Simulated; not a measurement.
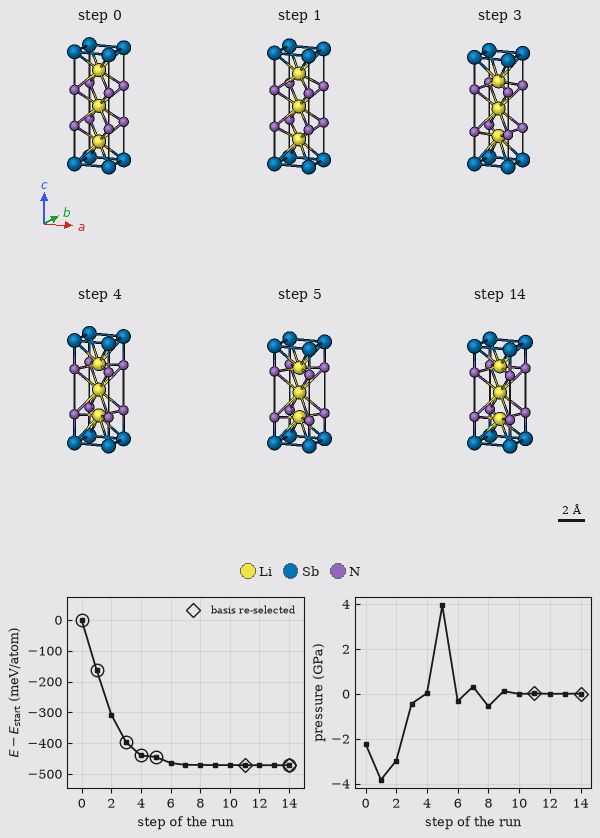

Frames of a relaxation of crystalline Li3SbN2 (built on the Mg3HgAu2-123 type type), marked on the history of the run. Style: ball-and-stick. Shown: the cell of the calculation, slightly off an axis.

Theory: DFT, PBEsol, plane waves, PAW. Settings: plane-wave cutoff 420 eV; k-point mesh 8 × 8 × 2; occupations fermi dirac; smearing width 0.03 eV; no spin polarisation; cell and atoms relaxed; force threshold 0.01 eV/Å; at most 120 steps.

Question: Describe the path.

Answer: The largest moves relative to the cell, 0.53 Å, are those of N atoms. Largest moves by element: N 0.53 Å, Li 0.36 Å. Sb stays in place. Cell: a = b 2.935 → 3.039 Å (+3.5 %), c 8.995 → 7.747 Å (−13.9 %). Volume −7.7 %. Among the contacts that change: N–Sb 3.052 → 2.097 Å, Li–Li 2.863 → 2.108 Å, Li–N 2.513 → 2.174 Å, Li–N 2.529 → 2.788 Å. New bonds form, among them: N–Sb (3.05 → 2.10 Å). Bond angles that change, for instance: Sb–Li–Sb 103.5° → 101.2°. The space group stays P4/mmm (No. 123). The energy falls by 472 meV per atom in 12 accepted moves (14 points after the start). The largest force component goes from 2.6 to 0.00011 eV/Å. The pressure goes from −2.22 to 0.01 GPa. At 2 points the geometry stayed and the basis and grid were re-selected for the new cell (energy shift of 0.3 meV per atom at most each time). The run took 22 s on 2 threads of Arm Neoverse V1, on a shared host, peak memory 0.32 GiB. From step 0 to 1: Li atoms move most (0.20 Å), volume −1.6 %, energy −161 meV per atom. From step 1 to 3: Li atoms move most (0.34 Å), volume −7.4 %, energy −236 meV per atom. From step 3 to 4: N atoms move most (0.18 Å), volume −0.7 %, energy −42.9 meV per atom. From step 4 to 5: N atoms move most (0.13 Å), volume −1.3 %, energy −4.8 meV per atom. From step 5 to 14: Li atoms move most (0.14 Å), volume +3.4 %, energy −26.8 meV per atom.
